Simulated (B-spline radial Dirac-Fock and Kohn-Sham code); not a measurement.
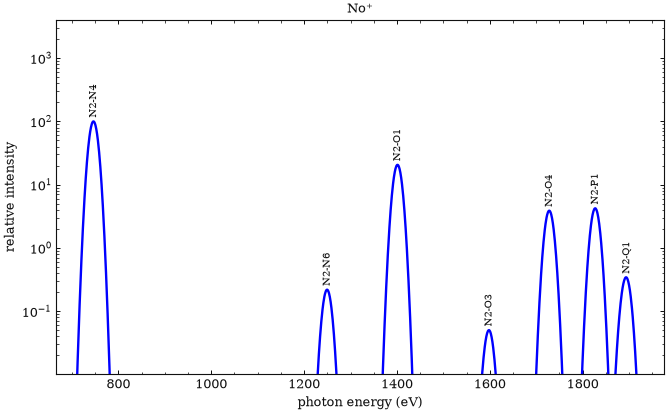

**Figure.** X-ray emission lines that fill an N2 (4p1/2) hole, broadened by a Gaussian of 19 eV full width, on a logarithmic intensity axis. It refers to nobelium in charge state +1 (No⁺), configuration [Rn] 5f14 7s1. The calculation used independent-particle rates on relativistic LDA orbitals of the hole state (multipoles to L = 3), energies from Dirac–Fock ΔSCF (a radial B-spline solver). Widths ruled by Coster–Kronig decay come out up to twice the measured ones in this model.

The strongest line is N2-N4 at 746.3 eV with 77.3 % of the photons, then N2-O1 at 1.4011 keV (16 %), N2-P1 at 1.8269 keV (3.3 %), N2-O4 at 1.7279 keV (3.0 %), N2-Q1 at 1.8946 keV (0.21 %). The hole has a width of 12.8 eV and a fluorescence yield of 0.00147.
